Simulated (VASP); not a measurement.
**Geometry relaxation of MoTe2 (part 1 of 3)**

MoTe2 (Pmn2₁, 12 atoms in the cell), computed with Kohn-Sham DFT of a periodic cell, rev-vdW-DF2, VASP PAW PBE potentials, recommended, no spin polarisation (VASP 6.6.1).

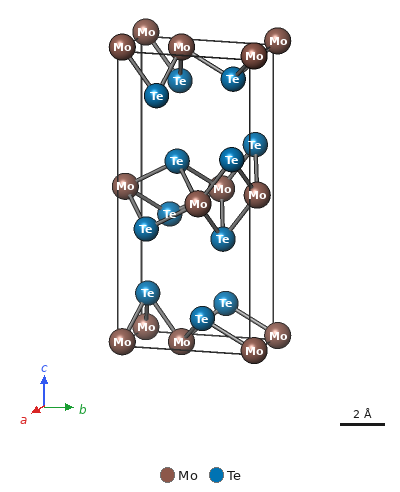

**Figure 1.** The structure as given in the input (ball-and-stick view of the cell of the calculation, seen slightly off an axis). An atom can appear more than once, as a periodic image.

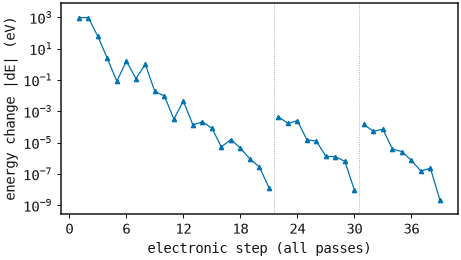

**Figure 2.** Convergence of the self-consistent field: energy change |dE| against the electronic step. Each stretch between dotted lines is the SCF of one geometry step of a relaxation. The 3 ionic steps take 9 to 21 electronic steps each. The density is held fixed in the first few steps, and dE rises again when its update begins.

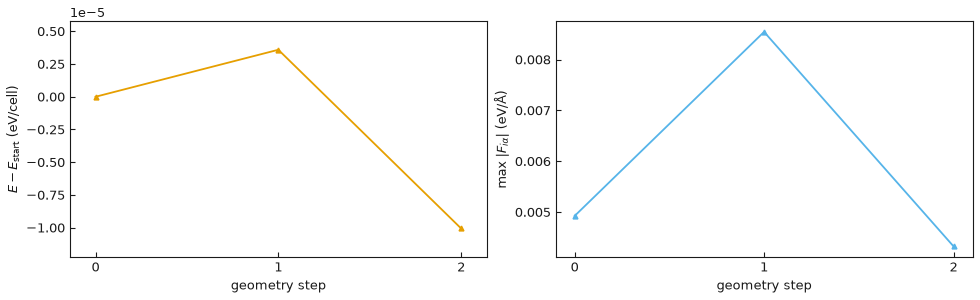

**Figure 3.** Progress of the relaxation, step by step (steps are counted from 0). No atom moves by more than 0.005 Å. The lattice vectors keep their values. The space group stays Pmn2_1 (No. 31). Over 2 geometry steps the energy falls by next to nothing (0.0 meV per cell of the calculation). Largest force component: 0.0049 eV/Å at the start, 0.0043 eV/Å at the end.

The input that produced these results follows, with the program's output.

### INCAR
```
SYSTEM = Te2Mo
PREC     = Accurate       ! precision mode
ENCUT    = 600            ! plane-wave cutoff, eV
EDIFF    = 1E-7           ! SCF threshold, eV
ISMEAR   = 0              ! smearing method
SIGMA    = 0.03           ! smearing width, eV
LREAL    = .False.        ! projectors in reciprocal space
LASPH    = .True.         ! aspherical terms in the spheres
NELM     = 80             ! most SCF steps
ALGO     = Normal         ! electronic algorithm
ISIF     = 3              ! what is computed and relaxed
LWAVE    = .False.        ! write WAVECAR
LCHARG   = .False.        ! write CHGCAR
GGA      = MK             ! functional
LUSE_VDW = .True.       
AGGAC    = 0.0          
PARAM1   = 0.1234       
PARAM2   = 0.711357     
ZAB_VDW  = -1.8867      
IBRION   = 2              ! ionic algorithm
NSW      = 90             ! ionic steps
EDIFFG   = -0.005         ! ionic threshold
KPAR     = 4
```

### KPOINTS
```
Automatic mesh
0
Gamma
  8 4 2
  0 0 0
```

### POSCAR
```
Te2Mo                                   
1.0
    3.4993362571      0.0000000000      0.0000000000
    0.0000000000      6.3467180520      0.0000000000
    0.0000000000      0.0000000000     13.7894967211
  Mo              Te            
     4     8
Direct
     0.0000000000000000    0.6072235108958670    0.5003448770554446
     0.5000000000000000    0.3927764891041259    0.0003448770554446
     0.0000000000000000    0.0330264238862751    0.0148319715127520
     0.5000000000000000    0.9669735761137247    0.5148319715127520
     0.0000000000000000    0.8633620978573188    0.6575416453956211
     0.5000000000000000    0.1366379021426812    0.1575416453956211
     0.0000000000000000    0.6402824430530004    0.1118515384241332
     0.5000000000000000    0.3597175569469993    0.6118515384241334
     0.0000000000000000    0.2924482434307721    0.8576998434910005
     0.5000000000000000    0.7075517565692278    0.3576998434910005
     0.0000000000000000    0.2147538877681462    0.4029301241210499
     0.5000000000000000    0.7852461122318537    0.9029301241210500
```

Launched with:
```bash
cat potpaw_PBE.64/Mo_sv/POTCAR potpaw_PBE.64/Te/POTCAR > POTCAR
mpirun -np 4 vasp_std > vasp.out
```

### OSZICAR
```
N       E                     dE             d eps       ncg     rms          rms(c)
DAV:   1     0.967391738824E+03    0.96739E+03   -0.55843E+04  4152   0.168E+03
DAV:   2     0.124851101350E+02   -0.95491E+03   -0.93454E+03  4558   0.380E+02
DAV:   3    -0.485491121425E+02   -0.61034E+02   -0.59550E+02  4520   0.821E+01
DAV:   4    -0.509080349609E+02   -0.23589E+01   -0.23339E+01  4680   0.145E+01
DAV:   5    -0.509904765084E+02   -0.82442E-01   -0.82275E-01  4992   0.276E+00    0.298E+01
DAV:   6    -0.493575704148E+02    0.16329E+01   -0.12348E+01  4606   0.133E+01    0.116E+01
DAV:   7    -0.494813289030E+02   -0.12376E+00   -0.12825E+01  4548   0.110E+01    0.844E+00
DAV:   8    -0.484974872050E+02    0.98384E+00   -0.38709E+00  4558   0.663E+00    0.488E+00
DAV:   9    -0.485159749148E+02   -0.18488E-01   -0.57926E-01  4808   0.242E+00    0.223E+00
DAV:  10    -0.485065524340E+02    0.94225E-02   -0.11277E-01  4666   0.153E+00    0.122E+00
DAV:  11    -0.485068710086E+02   -0.31857E-03   -0.67344E-02  4820   0.143E+00    0.111E+00
DAV:  12    -0.485023649542E+02    0.45061E-02   -0.17386E-02  4870   0.695E-01    0.625E-01
DAV:  13    -0.485022305613E+02    0.13439E-03   -0.12734E-03  4374   0.142E-01    0.427E-01
DAV:  14    -0.485020192176E+02    0.21134E-03   -0.31766E-04  4362   0.801E-02    0.301E-01
DAV:  15    -0.485019362827E+02    0.82935E-04   -0.20961E-04  4932   0.469E-02    0.164E-01
DAV:  16    -0.485019309443E+02    0.53384E-05   -0.69414E-06  4476   0.102E-02    0.122E-01
DAV:  17    -0.485019154045E+02    0.15540E-04   -0.24824E-05  4646   0.171E-02    0.758E-02
DAV:  18    -0.485019109138E+02    0.44907E-05   -0.91449E-06  4900   0.102E-02    0.235E-02
DAV:  19    -0.485019100109E+02    0.90286E-06   -0.18734E-06  4830   0.456E-03    0.136E-02
DAV:  20    -0.485019097312E+02    0.27974E-06   -0.41252E-07  3414   0.226E-03    0.139E-03
DAV:  21    -0.485019097177E+02    0.13484E-07   -0.69544E-08  2358   0.908E-04
   1 F= -.48501910E+02 E0= -.48500536E+02  d E =-.485019E+02
       N       E                     dE             d eps       ncg     rms          rms(c)
DAV:   1    -0.485023564730E+02   -0.44674E-03   -0.11201E-02  3876   0.580E-01    0.191E-01
DAV:   2    -0.485021860091E+02    0.17046E-03   -0.40754E-03  4292   0.267E-01    0.109E-01
DAV:   3    -0.485019368449E+02    0.24916E-03   -0.16929E-03  4390   0.123E-01    0.813E-02
DAV:   4    -0.485019217422E+02    0.15103E-04   -0.10543E-04  3980   0.359E-02    0.245E-02
DAV:   5    -0.485019093298E+02    0.12412E-04   -0.63444E-05  4390   0.314E-02    0.143E-02
DAV:   6    -0.485019080081E+02    0.13216E-05   -0.77643E-06  4808   0.147E-02    0.911E-03
DAV:   7    -0.485019067477E+02    0.12605E-05   -0.54685E-06  4794   0.141E-02    0.409E-03
DAV:   8    -0.485019061168E+02    0.63084E-06   -0.10245E-06  4048   0.526E-03    0.178E-03
DAV:   9    -0.485019061261E+02   -0.93078E-08   -0.85153E-08  2310   0.139E-03
   2 F= -.48501906E+02 E0= -.48500535E+02  d E =0.359157E-05
       N       E                     dE             d eps       ncg     rms          rms(c)
DAV:   1    -0.485020493558E+02   -0.14324E-03   -0.33278E-03  3816   0.316E-01    0.104E-01
DAV:   2    -0.485019970496E+02    0.52306E-04   -0.11942E-03  4264   0.145E-01    0.589E-02
DAV:   3    -0.485019251864E+02    0.71863E-04   -0.49797E-04  4326   0.671E-02    0.443E-02
DAV:   4    -0.485019213124E+02    0.38740E-05   -0.31324E-05  3910   0.198E-02    0.133E-02
DAV:   5    -0.485019186567E+02    0.26557E-05   -0.18925E-05  4342   0.171E-02    0.788E-03
DAV:   6    -0.485019193947E+02   -0.73797E-06   -0.23415E-06  4338   0.821E-03    0.517E-03
DAV:   7    -0.485019195484E+02   -0.15379E-06   -0.17208E-06  4304   0.789E-03    0.224E-03
DAV:   8    -0.485019197763E+02   -0.22781E-06   -0.29791E-07  2800   0.301E-03    0.877E-04
DAV:   9    -0.485019197785E+02   -0.22010E-08   -0.52104E-08  2124   0.102E-03
   3 F= -.48501920E+02 E0= -.48500548E+02  d E =-.100608E-04
```

### Parts of OUTCAR
```
SYSTEM = Te2Mo
   PREC = Accurate
   ENCUT = 600
   EDIFF = 1E-7
   ISMEAR = 0
   LREAL = .False.
   LASPH = .True.
   NELM = 80
   ISIF = 3
   GGA = MK
   IBRION = 2
   NSW = 90
   EDIFFG = -0.005

 ion  position               nearest neighbor table
   1  0.000  0.607  0.500-  10 2.71  10 2.71   5 2.71   8 2.81   8 2.81  11 2.83   4 2.88   4 2.88

   2  0.500  0.393  0.000-   9 2.71   9 2.71   6 2.71   7 2.81   7 2.81  12 2.83   3 2.88   3 2.88

   3  0.000  0.033  0.015-   6 2.71   6 2.71   9 2.72  12 2.81  12 2.81   7 2.83   2 2.88   2 2.88

   4  0.500  0.967  0.515-   5 2.71   5 2.71  10 2.72  11 2.81  11 2.81   8 2.83   1 2.88   1 2.88

   5  0.000  0.863  0.658-   1 2.71   4 2.71   4 2.71   8 3.66   8 3.66
   6  0.500  0.137  0.158-   2 2.71   3 2.71   3 2.71   7 3.66   7 3.66
   7  0.000  0.640  0.112-   2 2.81   2 2.81   3 2.83  12 3.49  12 3.49   6 3.66   6 3.66
   8  0.500  0.360  0.612-   1 2.81   1 2.81   4 2.83  11 3.49  11 3.49   5 3.66   5 3.66
   9  0.000  0.292  0.858-   2 2.71   2 2.71   3 2.72  12 3.64  12 3.64
  10  0.500  0.708  0.358-   1 2.71   1 2.71   4 2.72  11 3.64  11 3.64
  11  0.000  0.215  0.403-   4 2.81   4 2.81   1 2.83   8 3.49   8 3.49  10 3.64  10 3.64
  12  0.500  0.785  0.903-   3 2.81   3 2.81   2 2.83   7 3.49   7 3.49   9 3.64   9 3.64

  LATTYP: Found a simple orthorhombic cell.
 ALAT       =     3.4993362571
 B/A-ratio  =     1.8136919649
 C/A-ratio  =     3.9406035053

  Lattice vectors:

 A1 = (   3.4993362571,   0.0000000000,   0.0000000000)
 A2 = (   0.0000000000,   6.3467180520,   0.0000000000)
 A3 = (   0.0000000000,   0.0000000000,  13.7894967211)

Analysis of symmetry for initial positions (statically):
=====================================================================
 Subroutine PRICEL returns:
 Original cell was already a primitive cell.

 Routine SETGRP: Setting up the symmetry group for a
 simple orthorhombic supercell.

 Subroutine GETGRP returns: Found  4 space group operations
 (whereof  2 operations were pure point group operations)
 out of a pool of  8 trial point group operations.

The static configuration has the point symmetry C_1h.
 The point group associated with its full space group is C_2v.

Analysis of symmetry for dynamics (positions and initial velocities):
=====================================================================
 Subroutine PRICEL returns:
 Original cell was already a primitive cell.

 Routine SETGRP: Setting up the symmetry group for a
 simple orthorhombic supercell.

 Subroutine GETGRP returns: Found  4 space group operations
 (whereof  2 operations were pure point group operations)
 out of a pool of  8 trial point group operations.

The dynamic configuration has the point symmetry C_1h.
 The point group associated with its full space group is C_2v.

 Subroutine INISYM returns: Found  4 space group operations
 (whereof  2 operations are pure point group operations),
 and found     1 'primitive' translations

----------------------------------------------------------------------------------------

                                     Primitive cell

  volume of cell :     306.2551

  direct lattice vectors                    reciprocal lattice vectors
     3.499336257  0.000000000  0.000000000     0.285768479  0.000000000  0.000000000
     0.000000000  6.346718052  0.000000000     0.000000000  0.157561750  0.000000000
     0.000000000  0.000000000 13.789496721     0.000000000  0.000000000  0.072518963

  length of vectors
     3.499336257  6.346718052 13.789496721     0.285768479  0.157561750  0.072518963

  position of ions in fractional coordinates (direct lattice)
     0.000000000  0.607223511  0.500344877
     0.500000000  0.392776489  0.000344877
     0.000000000  0.033026424  0.014831972
     0.500000000  0.966973576  0.514831972
     0.000000000  0.863362098  0.657541645
     0.500000000  0.136637902  0.157541645
     0.000000000  0.640282443  0.111851538
     0.500000000  0.359717557  0.611851538
     0.000000000  0.292448243  0.857699843
     0.500000000  0.707551757  0.357699843
     0.000000000  0.214753888  0.402930124
     0.500000000  0.785246112  0.902930124

  ion indices of the primitive-cell ions
   primitive index   ion index
                 1           1
                 2           2
                 3           3
                 4           4
                 5           5
                 6           6
                 7           7
                 8           8
                 9           9
                10          10
                11          11
                12          12

----------------------------------------------------------------------------------------

 KPOINTS: Automatic mesh

Automatic generation of k-mesh.
 Grid dimensions read from file:
 generate k-points for:    8    4    2

 Generating k-lattice:

  Cartesian coordinates                     Fractional coordinates (reciprocal lattice)
     0.035721060  0.000000000  0.000000000     0.125000000  0.000000000  0.000000000
     0.000000000  0.039390437  0.000000000     0.000000000  0.250000000  0.000000000
     0.000000000  0.000000000  0.036259481     0.000000000  0.000000000  0.500000000

  Length of vectors
     0.035721060  0.039390437  0.036259481

  Shift w.r.t. Gamma in fractional coordinates (k-lattice)
     0.000000000  0.000000000  0.000000000

 Subroutine IBZKPT returns following result:
 ===========================================

 Found     30 irreducible k-points:

 Following reciprocal coordinates:
            Coordinates               Weight
  0.000000  0.000000  0.000000      1.000000
  0.125000  0.000000  0.000000      2.000000
  0.250000  0.000000  0.000000      2.000000
  0.375000  0.000000  0.000000      2.000000
  0.500000  0.000000  0.000000      1.000000
  0.000000  0.250000  0.000000      2.000000
  0.125000  0.250000  0.000000      4.000000
  0.250000  0.250000  0.000000      4.000000
  0.375000  0.250000  0.000000      4.000000
  0.500000  0.250000  0.000000      2.000000
  0.000000  0.500000  0.000000      1.000000
  0.125000  0.500000  0.000000      2.000000
  0.250000  0.500000  0.000000      2.000000
  0.375000  0.500000  0.000000      2.000000
  0.500000  0.500000  0.000000      1.000000
  0.000000  0.000000  0.500000      1.000000
  0.125000  0.000000  0.500000      2.000000
  0.250000  0.000000  0.500000      2.000000
  0.375000  0.000000  0.500000      2.000000
  0.500000  0.000000  0.500000      1.000000
  0.000000  0.250000  0.500000      2.000000
  0.125000  0.250000  0.500000      4.000000
  0.250000  0.250000  0.500000      4.000000
  0.375000  0.250000  0.500000      4.000000
 [... further k-points ...]
```

Time and hardware: the rev-vdW-DF2 cell relaxation behind this (12 atoms in its input) took 15 min of wall time on 4 MPI ranks of Intel Xeon Platinum 8488C (Sapphire Rapids). The host was shared, so the time is rough.
